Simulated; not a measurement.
# One crystal, many levels of theory: Ga6As5P (zincblende [001] superlattice), part 2 of 2

What gap does each level of theory give for Ga6As5P (zincblende [001] superlattice), and in what time?

Density functionals, hybrids and G0W0, plane waves, PAW. Known limits of the many-body steps: finite bands, screening cutoff and k mesh; no spin-orbit coupling in G0W0; d shells not analysed; large ε∞ on the G0W0 mesh.

So far. Step 4 (HSE06 on the 4×4×2 mesh): Over mesh and listed points the gap is 1.602 eV, direct, at k = Γ. HSE06 against PBEsol: 1.602 − 0.625 = +0.977 eV. The runs also differ in mesh (6×6×2 and 4×4×2), so how much of this comes from the functional alone is not known. Step 5 (G0W0@PBEsol, 4×4×2 mesh, 1111 empty bands, screening to …): Over 8 of 12 irreducible mesh points the G0W0 gap is 1.399 eV, direct, at k = Γ. The PBEsol gap of this run on the mesh is 0.619 eV.

In doubt: masses and optical values from hybrid runs of this build are listed as unsure (step 6), which bears on the screening that GW takes from such a start.

### Step 6. G0W0@HSE06, 4×4×2 mesh, 516 empty bands, screening to 90 eV, PAW set soft_1 files

This step: G0W0 on HSE06, plane waves, PAW; PAW set soft_1.

The input, input.yaml:

```yaml
crystal:
  lattice:
    - [3.9792939425, 0.0, 0.0]
    - [0.0, 3.9792939425, 0.0]
    - [0.0, 0.0, 16.8298138015]
  atoms:
    - { symbol: Ga, position: [0.0, 0.0, 0.0391723872] }
    - { symbol: As, position: [0.5, 0.0, 0.1234835605] }
    - { symbol: Ga, position: [0.5, 0.5, 0.2077061762] }
    - { symbol: As, position: [0.0, 0.5, 0.2920803439] }
    - { symbol: Ga, position: [0.0, 0.0, 0.3764446862] }
    - { symbol: As, position: [0.5, 0.0, 0.460813568] }
    - { symbol: Ga, position: [0.5, 0.5, 0.5451824498] }
    - { symbol: As, position: [0.0, 0.5, 0.6295467921] }
    - { symbol: Ga, position: [0.0, 0.0, 0.7139209597] }
    - { symbol: As, position: [0.5, 0.0, 0.7981435755] }
    - { symbol: Ga, position: [0.5, 0.5, 0.8824547487] }
    - { symbol: P, position: [0.0, 0.5, 0.960813568] }
kpoints:
  mp_grid: { grid: [4, 4, 2] }
hamiltonian:
  xc: hse06
  pseudopotentials: { kind: paw, paw: { folder: soft_1 } }
scf:
  occupations: { method: fixed }
gw:
  n_empty_bands: 516
  ecut_chi: 90
  qp_bands: [v4, c4]
  qp_kpoints: band_edges
  screening: { model: contour_deformation }
```

Run with:

```sh
$ dft run input.yaml --threads 2 --pin off --max-ram 73728MiB --backend cuda --events-out ev --progress --plain --runs-dir out --devices 1 --max-vram 13GiB
```

Numbers of over 12 decimals in the logs are rounded to 6 here.

The log of the run:

```text
GPUs: using 1 of 1 available (devices: 1).
[...]
GPU FFT provider: cuFFT
GPU libraries: cuBLAS 13.8.2, cuFFT 12.4.0, cuSOLVER 12.3.4
Crystal: 12 atoms, lattice volume = 266.496 Å³
Basis set: ecut = 420 eV, 5225 PW (Γ)
Bands: 95, of which v1, the nominal top of the filled ones, is band 79 counted from 1 (78 counted from 0)
Symmetry: 8 space group operations
[...]
k-points: 12 of 32
[...]
0    82      9.4583    -7.3077    -3.6859   -10.9925  0.8018     9.4571     9.4571  root
     0    83      9.6852    -7.0397    -3.6442   -10.6279  0.8062     9.6291     9.6290  root
[...]
11    80      9.8961    -6.9111    -3.6152   -10.4417  0.8068     9.8116     9.8115  root
    11    81     10.0254    -6.7916    -3.6222   -10.3070  0.8074     9.9186     9.9185  root
    11    82     10.0451    -6.8339    -3.6173   -10.3447  0.8076     9.9387     9.9385  root
    11    83     10.1858    -6.6957    -3.6609   -10.2366  0.8065    10.0659    10.0657  root
[key lines of the parts left out:]
Free energy (F): -47748.352610 eV
Fermi energy:    7.403171 eV
```

Wall time 2 min (1 × NVIDIA H100 80GB HBM3 (shared by 6 runs) with 2 threads of AMD EPYC 7R13 (Zen 3), shared host); peak memory 3.6 GiB; 2.5 min of CPU time.

This step gave:

- bands summed: 595
- RPA ε∞ on this mesh (eigenvalues): 9.928, 12.09, 12.09
- plane waves in the screening matrix: 495
- G0W0 gap over the corrected points: 1.945 eV
- k of the valence top: 0, 0, 0
- k of the conduction bottom: 0, 0, 0
- starting gap on the mesh: 1.602 eV
- Z at the valence top: 0.7955
- Z at the conduction bottom: 0.8040
- least direct G0W0 gap over the corrected points: 1.945 eV

Over 8 of 12 irreducible mesh points the G0W0 gap is 1.945 eV, direct, at k = Γ. The HSE06 gap of this run on the mesh is 1.602 eV. The two states that bound the G0W0 gap lie that far apart at the start, so the correction of the gap is 1.945 − 1.602 = +0.343 eV. G0W0@HSE06 against G0W0@PBEsol with 1190 bands: 1.945 − 1.399 = +0.546 eV. The runs also differ in empty bands (1111 and 516) and screening cutoff (eV) (150.0 and 90), so how much of this comes from the start alone is not known.

### Step 7. All levels together

Each gap is the least one over the points named; times are wall times on shared hosts, not benchmarks. A G0W0 time includes the run's own self-consistent start. Runs with listed points see these and the mesh alone, so an edge that moves elsewhere is missed. Rows marked * are further runs, not shown as steps, whose inputs differ from the G0W0 step on the same start in the columns given; solver thresholds can differ too. Rows marked ? have an edge level that the program doubts.

| level | mesh | files, cutoff | bands summed, screening | points | gap (eV) | valence top | conduction bottom | least direct gap (eV) | time |
| --- | --- | --- | --- | --- | --- | --- | --- | --- | --- |
| PBEsol | 6×6×2 | soft_1 PAW, 420 eV | - | mesh and path | 0.625 | Γ | Γ | 0.625 | 9.2 s |
| PBEsol+SOC | 6×6×2 | soft_1 PAW, 420 eV | - | mesh and listed points | 0.525 | Γ | Γ | 0.525 | 7.9 s |
| HSE06 | 4×4×2 | soft_1 PAW, 420 eV | - | mesh and listed points | 1.602 | Γ | Γ | 1.602 | 60 s |
| G0W0@PBEsol*? | 4×4×2 | soft_1 PAW, 420 eV | 360, 60 eV | 8 of 12 irreducible mesh points | 1.499 | Γ | Γ | 1.499 | 19 s |
| G0W0@PBEsol | 4×4×2 | soft_1 PAW, 420 eV | 1190, 150 eV | 8 of 12 irreducible mesh points | 1.399 | Γ | Γ | 1.399 | 2.2 min |
| G0W0@HSE06 | 4×4×2 | soft_1 PAW, 420 eV | 595, 90 eV | 8 of 12 irreducible mesh points | 1.945 | Γ | Γ | 1.945 | 2 min |

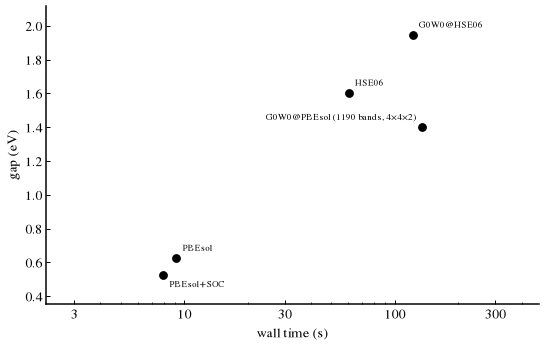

Gap against wall time for the runs shown as steps.

### Step 8. Summary of results

```yaml
pbesol_over_mesh_and_path: 0.625 eV
pbesol_soc_over_mesh_and_listed_points: 0.525 eV
hse06_over_mesh_and_listed_points: 1.602 eV
g0w0_pbesol_1190_bands_4x4x2_over_8_of_12_irreducible_mesh_points: 1.399 eV
g0w0_hse06_over_8_of_12_irreducible_mesh_points: 1.945 eV
known_limits: finite bands, screening cutoff and k mesh; no spin-orbit coupling in G0W0; d shells not analysed; large ε∞ on the G0W0 mesh
```

In words: The rows run from 0.525 eV (PBEsol+SOC) to 1.945 eV (G0W0@HSE06). They differ in mesh, bands and screening cutoff of G0W0 and the points over which the gap was sought as well as in level, so only pairs that share these are like for like. PBEsol+SOC against PBEsol: 0.525 − 0.625 = −0.100 eV, with the same mesh, set of files (read in its fully relativistic form for the spin-orbit run) and cutoff, and both edges at the same k points. The spin-orbit run sees mesh and listed points alone, so its gap is an upper bound: the coupling can move an edge off these points, the more so as this crystal has no centre of inversion, and the change over the zone, its sign included where it is small, is not known. G0W0@PBEsol (1190 bands, 4×4×2) moves the gap of its own start on the mesh by 1.399 − 0.619 = +0.780 eV, with other states at the edges (they lie 0.634 eV apart at the start). Both edges that PBEsol shows over mesh and path lie at k points where levels were corrected. Levels at other points were not corrected, so a lower G0W0 gap elsewhere in the zone is not ruled out. G0W0@HSE06 moves the gap of its own start on the mesh by 1.945 − 1.602 = +0.343 eV, between the same two levels. Both edges that HSE06 shows over mesh and listed points lie at k points where levels were corrected. Levels at other points were not corrected, so a lower G0W0 gap elsewhere in the zone is not ruled out. What spin-orbit coupling does to the G0W0 levels was not computed, so no sum with the G0W0 gap is formed. For G0W0@PBEsol: from 360 bands and 60 eV to 1190 bands and 150 eV the gap moves by 1.399 − 1.499 = −0.100 eV; bands and screening cutoff rise together, so their parts are not told apart. Two runs can't test a law of convergence, so the limit is not known. The other G0W0 rows are shown at one basis each (595 bands), so their distance from the limit is not known here. The G0W0 runs are scalar-relativistic. One-shot GW is known to converge slowly in bands for compounds with shallow d shells. The cell holds Ga; the filling of the d shell and its place against the gap were not analysed here. The largest eigenvalue of the RPA ε∞ is large: 38 in G0W0@PBEsol (4×4×2, 1190 bands) and 38 in G0W0@PBEsol (4×4×2, 360 bands). A coarse mesh can overstate it where a direct gap is narrow; the runs shown don't test that. No pair of G0W0 runs that differ in the mesh alone is shown (4×4×2 is a supercell whose nearest images lie 16 Å apart), so the error from the mesh is not known here. G0W0 is shown with one set of atomic data (soft_1 PAW), so the error from the files is not known here.

[Paths, hosts, dates, memory and timing lines, banners, echoed tables and standing remarks are left out of the program output.]

[Logs are printed without paths, hosts, clocks, repeated set-up lines and the standing remarks that a program may print on its own settings, such as how far it seeks lower states.]

[Runs of the session that timed out or met a known fault of the program may be left out.]

[Cells called generated may have been cut or substituted from an entry of the Crystallography Open Database or the Materials Project.]

[Hosts, paths, dates, database ids (printed as entryN), source tags and the programs' standing remarks are cut or masked in the printed files.]

[Where an RPA ε∞ is given, it is that of the G0W0 mesh and is not shown converged in it. Names of k-points follow the symmetry that the program found, which can be lower than the space group named. Band edges on a path are those of the sampled points; other points can move an edge, and change direct to indirect where valleys lie close.]

[Hybrid gaps are those of their k-mesh and are not shown converged in it.]
